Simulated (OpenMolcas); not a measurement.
**doublet [BNH2]+, step by step**

Aim: the energy (UHF/STO-3G), then the energy (CASSCF(3,3)/STO-3G), then the energy (CASPT2(3,3)/STO-3G), then a single-point energy (SC-NEVPT2(3,3)/STO-3G), then the energy (MRCI(3,3)/STO-3G) of doublet [BNH2]+. 

The results are computed with OpenMolcas 26.06.

### 1 Starting point

[BNH2]+: 4 atoms, total charge +1, spin state doublet. SMILES of the parent species: `B[N]`. The shape is that of a GFN2-xTB optimisation. That shape belongs to the parent species and isn't relaxed for this state.

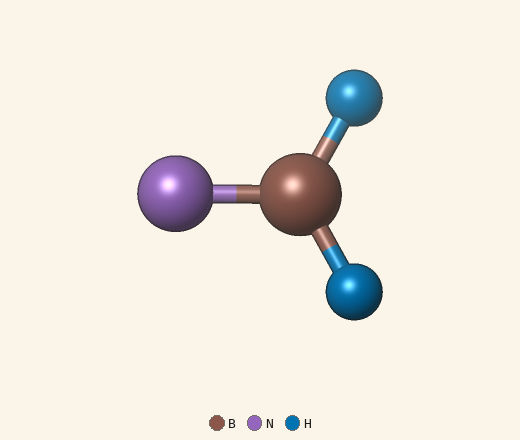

The structure, seen from a chosen angle (boron brown, nitrogen purple, hydrogen blue).

### 2 The energy at UHF/STO-3G (run 1)

Contents of geom.xyz:

```xyz
4

B     -0.035750     0.006580    -0.023930
N      1.041780    -0.191660     0.697680
H     -1.056920    -0.473990     0.334600
H      0.050890     0.659060    -1.008340
```

Contents of step1.input:

```
>>> EXPORT MOLCAS_PRINT=2

&GATEWAY
  BASLIB = $CurrDir
  COORD = geom.xyz
  BASIS = STO-3G
  GROUP = NoSym

&SEWARD

&SCF
  UHF
  CHARGE = 1
  SPIN = 2
  SCRAMBLE = 0.25
  PRORBITALS = 1 1
```

The basis set STO-3G is read from a file made from the Basis Set Exchange's data (not shown).

On the command line:

```bash
$ export MOLCAS_MEM=1860
$ pymolcas step1.input > step1.log
```

The log of the run:

```text
--- Start Module: gateway ---
[...]
--- Stop Module: gateway /rc=_RC_ALL_IS_WELL_ ---
--- Start Module: seward ---
[...]
      Basis functions           12
--- Stop Module: seward /rc=_RC_ALL_IS_WELL_ ---
--- Start Module: scf ---
[...]
       Convergence after  33 Iterations
[...]
::    Total SCF energy                                -78.8285035956
[...]
      Total spin, S                                     0.6575975882
[...]
      Total electronic charge=   13.000000
      Total            charge=    1.000000
[...]
      Dipole Moment (debye):
      Origin of the operator (angstrom)=    0.4877   -0.0897    0.3266
                   X= -1.0624E+00               Y=  1.2396E-01               Z= -5.9991E-01           Total=  1.2263E+00
      Center of Charge (angstrom)
[...]
--- Stop Module: scf /rc=_RC_ALL_IS_WELL_ ---
[...]
```

Run time: 2.1 s. Hardware: 1 thread of Arm Neoverse V1, shared host; peak memory 0.37 GiB.

### 3 A single-point energy at CASSCF(3,3)/STO-3G (run 2)

geom.xyz is that of step 2.

Contents of step2.inp:

```
&GATEWAY
BasLib = $CurrDir
Coord = geom.xyz
Basis = STO-3G
Group = NoSym
&SEWARD
&RASSCF
FileOrb = $CurrDir/step1.UnaOrb
Spin = 2
Nactel = 3 0 0
Inactive = 5
Ras2 = 3
OrbListing = Nothing
OrbAppear = Compact
```

The basis set STO-3G is read from a file made from the Basis Set Exchange's data (not shown).

On the command line:

```bash
$ export MOLCAS_MEM=1860
$ pymolcas step2.inp > step2.log
```

The log of the run:

```text
--- Start Module: gateway ---
[...]
--- Stop Module: gateway /rc=_RC_ALL_IS_WELL_ ---
--- Start Module: seward ---
[...]
      Basis functions           12
--- Stop Module: seward /rc=_RC_ALL_IS_WELL_ ---
--- Start Module: rasscf ---
[...]
      Number of active orbitals                  3
[...]
      Spin quantum number                      0.5
[...]
      Active orbitals                            3
[...]
      Number of CSFs                             8
[...]
      Number of root(s) required                 1
[...]
      Convergence after 22 iterations
[...]
      printout of CI-coefficients larger than  0.05 for root  1
      energy=     -78.838553
      conf/sym  111     Coeff  Weight
             1  2u0  -0.99019 0.98048
             8  0u2  -0.13525 0.01829
      Natural orbitals and occupation numbers for root  1
      sym 1:   1.962190   1.000000   0.037810
      ************************************************************************************************************************
      *                                                    Final results                                                     *
[...]
::    RASSCF root number  1 Total energy:    -78.83855282
[...]
      Total electronic charge=   13.000000
      Total            charge=    1.000000
[...]
      Dipole Moment (debye):
      Origin of the operator (angstrom)=    0.4877   -0.0897    0.3266
                   X= -1.3316E+00               Y=  2.2475E-01               Z= -8.6019E-01           Total=  1.6011E+00
      Center of Charge (angstrom)
[...]
--- Stop Module: rasscf /rc=_RC_ALL_IS_WELL_ ---
[...]
```

It took 1.9 s on 1 thread of Arm Neoverse V1, shared host; peak memory 0.37 GiB.

### 4 The energy at CASPT2(3,3)/STO-3G (run 3)

geom.xyz is that of step 3.

Contents of step3.input:

```
* BH2N CASPT2
&GATEWAY
BasLib=$CurrDir
Coord=geom.xyz
Basis=STO-3G
Group=NoSym
&SEWARD
&RASSCF
FileOrb=$CurrDir/step2.RasOrb
Spin=2
Nactel=3 0 0
Inactive=5
Ras2=3
OrbListing=Nothing
OrbAppear=Compact
&CASPT2
Imaginary=0.1
Frozen=2
```

The basis set STO-3G is read from a file made from the Basis Set Exchange's data (not shown).

On the command line:

```bash
$ export MOLCAS_MEM=1860
$ pymolcas step3.input > step3.log
```

The log of the run:

```text
--- Start Module: gateway ---
[...]
--- Stop Module: gateway /rc=_RC_ALL_IS_WELL_ ---
[...]
      Basis functions           12
[...]
--- Start Module: rasscf ---
[...]
      Number of active orbitals                  3
[...]
      Spin quantum number                      0.5
[...]
      Active orbitals                            3
[...]
      Number of CSFs                             8
[...]
      Number of root(s) required                 1
[...]
      Convergence after  4 iterations
[...]
      printout of CI-coefficients larger than  0.05 for root  1
      energy=     -78.838553
      conf/sym  111     Coeff  Weight
             1  2u0  -0.99019 0.98048
             8  0u2  -0.13525 0.01829
      Natural orbitals and occupation numbers for root  1
      sym 1:   1.962189   1.000000   0.037811
      ************************************************************************************************************************
      *                                                    Final results                                                     *
[...]
::    RASSCF root number  1 Total energy:    -78.83855282
[...]
      Total electronic charge=   13.000000
      Total            charge=    1.000000
[...]
      Dipole Moment (debye):
      Origin of the operator (angstrom)=    0.4877   -0.0897    0.3266
                   X= -1.3316E+00               Y=  2.2477E-01               Z= -8.6022E-01           Total=  1.6012E+00
      Center of Charge (angstrom)
[...]
--- Stop Module: rasscf /rc=_RC_ALL_IS_WELL_ ---
--- Start Module: caspt2 ---
[...]
 ###    WARNING: User changed nr of frozen orbitals.                         ###
 ###############################################################################
[...]
      E2 (Variational):          -0.0570840636
      Total energy:             -78.8956368800
[...]
      Reference weight:           0.97271
[...]
::    CASPT2 Root  1     Total energy:    -78.89563688
[...]
--- Stop Module: caspt2 /rc=_RC_ALL_IS_WELL_ ---
[...]
```

It took 1.7 s on 1 thread of Arm Neoverse V1, shared host; peak memory 0.37 GiB.

### 5 A single-point energy at SC-NEVPT2(3,3)/STO-3G (run 4)

geom.xyz is that of step 4.

Contents of step4.input:

```
&GATEWAY
  BASLIB
  $CurrDir
  COORD
  geom.xyz
  BASIS
  STO-3G
  GROUP
  NoSym

&SEWARD

&RASSCF
  FILEORB
  $CurrDir/step2.RasOrb
  SPIN
  2
  NACTEL
  3 0 0
  INACTIVE
  5
  RAS2
  3
  ORBLISTING
  Nothing
  ORBAPPEAR
  Compact

&CASPT2
  SC-NEVPT2
  FROZEN
  2
```

The basis set STO-3G is read from a file made from the Basis Set Exchange's data (not shown).

On the command line:

```bash
$ export MOLCAS_MEM=1860
$ pymolcas step4.input > step4.log
```

The log of the run:

```text
--- Start Module: gateway ---
[...]
--- Stop Module: gateway /rc=_RC_ALL_IS_WELL_ ---
[...]
      Basis functions           12
[...]
--- Start Module: rasscf ---
[...]
      Number of active orbitals                  3
[...]
      Spin quantum number                      0.5
[...]
      Active orbitals                            3
[...]
      Number of CSFs                             8
[...]
      Number of root(s) required                 1
[...]
      Convergence after  4 iterations
[...]
      printout of CI-coefficients larger than  0.05 for root  1
      energy=     -78.838553
      conf/sym  111     Coeff  Weight
             1  2u0  -0.99019 0.98048
             8  0u2  -0.13525 0.01829
      Natural orbitals and occupation numbers for root  1
      sym 1:   1.962189   1.000000   0.037811
      ************************************************************************************************************************
      *                                                    Final results                                                     *
[...]
::    RASSCF root number  1 Total energy:    -78.83855282
[...]
      Total electronic charge=   13.000000
      Total            charge=    1.000000
[...]
      Dipole Moment (debye):
      Origin of the operator (angstrom)=    0.4877   -0.0897    0.3266
                   X= -1.3316E+00               Y=  2.2477E-01               Z= -8.6022E-01           Total=  1.6012E+00
      Center of Charge (angstrom)
[...]
--- Stop Module: rasscf /rc=_RC_ALL_IS_WELL_ ---
--- Start Module: caspt2 ---
[...]
 ###    WARNING: User changed nr of frozen orbitals.                         ###
 ###############################################################################
[...]
      E2 (Variational):          -0.0552620150
[...]
      E2 (Variational):          -0.0551282683
      Total energy:             -78.8936810847
[...]
      Reference weight:           0.97395
[...]
::    SC-NEVPT2 Root  1     Total energy:    -78.89368108
[...]
--- Stop Module: caspt2 /rc=_RC_ALL_IS_WELL_ ---
[...]
```

Wall time 1.8 s (1 thread of Arm Neoverse V1, shared host); peak memory 0.37 GiB.

### 6 The energy at MRCI(3,3)/STO-3G (run 5)

geom.xyz is that of step 5.

Contents of step5.input:

```
&gateway
  baslib=$CurrDir
  coord=geom.xyz
  basis=STO-3G
  group=NoSym

&seward

&rasscf
  fileorb=$CurrDir/step2.RasOrb
  spin=2
  nactel=3 0 0
  inactive=5
  ras2=3
  orblisting=Nothing
  orbappear=Compact

&motra
  lumorb
  frozen=2

&guga
  electrons=9
  spin=2
  inactive=3
  active=3
  ciall=1

&mrci
  sdci
```

The basis set STO-3G is read from a file made from the Basis Set Exchange's data (not shown).

On the command line:

```bash
$ export MOLCAS_MEM=1860
$ pymolcas step5.input > step5.log
```

The log of the run:

```text
--- Start Module: gateway ---
[...]
--- Stop Module: gateway /rc=_RC_ALL_IS_WELL_ ---
[...]
      Basis functions           12
[...]
      Number of active orbitals                  3
[...]
      Spin quantum number                      0.5
[...]
      Active orbitals                            3
[...]
      Number of CSFs                             8
[...]
      Number of root(s) required                 1
[...]
      Convergence after  4 iterations
[...]
      printout of CI-coefficients larger than  0.05 for root  1
      energy=     -78.838553
      conf/sym  111     Coeff  Weight
             1  2u0  -0.99019 0.98048
             8  0u2  -0.13525 0.01829
      Natural orbitals and occupation numbers for root  1
      sym 1:   1.962189   1.000000   0.037811
      ************************************************************************************************************************
      *                                                    Final results                                                     *
[...]
::    RASSCF root number  1 Total energy:    -78.83855282
[...]
      Dipole Moment (debye):
      Origin of the operator (angstrom)=    0.4877   -0.0897    0.3266
                   X= -1.3316E+00               Y=  2.2477E-01               Z= -8.6022E-01           Total=  1.6012E+00
      Center of Charge (angstrom)
[...]
      *** WARNING: Default frozen orbitals is overwritten by user input.
      *** Default values:   2
[...]
--- Start Module: guga ---
[...]
--- Stop Module: guga /rc=_RC_ALL_IS_WELL_ ---
--- Start Module: mrci ---
[...]
       (But an ACPF correction will be computed)
       USE THE DEFAULT ACPF G-VALUE GFAC=  0.22222222222222221
[...]
                      CI ENERGY:   -78.92140221
[...]
                ACPF CORRECTION:    -0.00551965
[...]
      Total electronic charge=   13.000000
      Total            charge=    1.000000
[...]
     ACPF CORRECTION:     -0.00551965
[...]
  CI State   1     Total energy:    -78.92140221     QDav:     -0.00723440     QACPF:     -0.00551965
[...]
--- Stop Module: mrci /rc=_RC_ALL_IS_WELL_ ---
[...]
```

It took 1.9 s on 1 thread of Arm Neoverse V1, shared host; peak memory 0.37 GiB.

### 7 What came out

```
                                             quantity         value
                      run 1, UHF/STO-3G: total energy  -78.82850 Eh
run 1, UHF/STO-3G: HOMO energy (highest over α and β)     -22.69 eV
 run 1, UHF/STO-3G: LUMO energy (lowest over α and β)      -8.38 eV
                              run 1, UHF/STO-3G: ⟨S²⟩         1.090
              run 2, CASSCF(3,3)/STO-3G: total energy  -78.83855 Eh
              run 3, CASPT2(3,3)/STO-3G: total energy  -78.89564 Eh
           run 4, SC-NEVPT2(3,3)/STO-3G: total energy  -78.89368 Eh
                run 5, MRCI(3,3)/STO-3G: total energy  -78.92140 Eh
```

⟨S²⟩ (run 1, UHF/STO-3G) is 1.09 where a pure doublet has 0.75: the reference is spin-contaminated. Mulliken charges (run 1, UHF/STO-3G) run from +0.16 on H4 to +0.35 on B1.
